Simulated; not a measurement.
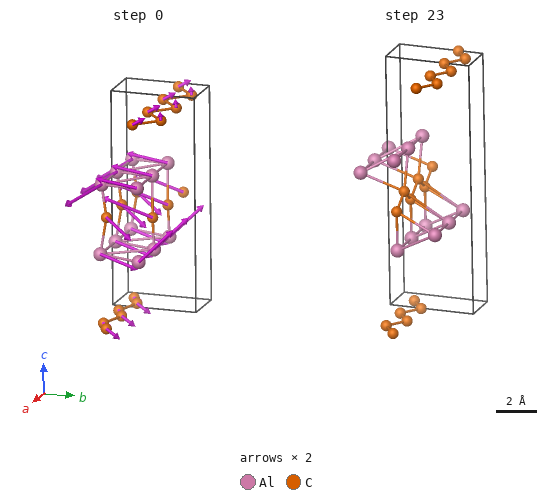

The structure of solid Al2C3 (a generated structure, set up in P1) (coarse preliminary run) before (left) and after (right) a relaxation, at one scale. The purple arrows give the displacements (the part carried along by the change of the cell is left out), magnified 2 times.

A ball-and-stick model of the cell of the calculation, repeated 3 × 1 × 1 with one cell outlined, seen slightly off an axis.

Theory: DFT PBE, scalar-relativistic, plane waves, PAW. Set-up: plane-wave cutoff 420 eV; k-point mesh 8 × 6 × 2; occupations gaussian; smearing width 0.2 eV; no spin polarisation; cell and atoms relaxed; force threshold 0.025 eV/Å; at most 60 steps.

Question: Describe what moved and what it gained.

Answer: The run was cut off at its time limit before the relaxation converged, so the last structure is only a point on the way. The largest moves relative to the cell, 1.40 Å, are those of Al and C atoms. By element the largest moves are C 1.40 Å, Al 1.39 Å. Cell: a 2.600 → 2.522 Å (−3.0 %), b 4.314 → 4.340 Å (+0.6 %), c 11.183 → 12.927 Å (+15.6 %), α 91.3° → 92.9°, β 88.3° → 88.8°, γ 92.0° → 90.0°. Volume +12.8 %. Among the contacts that change: Al–C 1.691 → 2.796 Å, Al–C 1.723 → 2.798 Å, C–C 2.427 → 1.460 Å, C–C 2.359 → 1.460 Å. New near contacts form: C–C (2.36 → 1.46 Å), C–C (2.43 → 1.46 Å). Near contacts open: Al–Al (2.26 → 2.99 Å), Al–C (1.72 → 2.80 Å). Among the angles between lasting bonds that change: Al–Al–C 91.1° → 57.6°, Al–Al–C 83.7° → 57.7°, C–C–C 94.0° → 119.8°. The space group stays P1 (No. 1). Over 20 accepted moves (23 points after the start) the energy falls by 1763 meV per atom. Largest force component: 43 eV/Å at the start, 0.023 eV/Å at the end. The pressure goes from 31.17 to −0.07 GPa. The line search rejected the trial steps at points 7, 17 of the run, counted from 0. At 1 point the geometry stayed and the basis and grid were re-selected for the new cell (energy shift of 4.6 meV per atom at most each time).

The PBE cell relaxation behind this (10 atoms in its input) was stopped at its time limit after 9.6 min of wall time on one thread of Intel Xeon at 2.7 GHz, with a peak memory of 0.46 GiB. Launch command: `dft run input.yaml --threads 1 --pin off --max-ram 2560MiB --backend cpu --events-out ev --progress --plain --runs-dir out`. The host was shared, so the time is rough. The program was a development build.
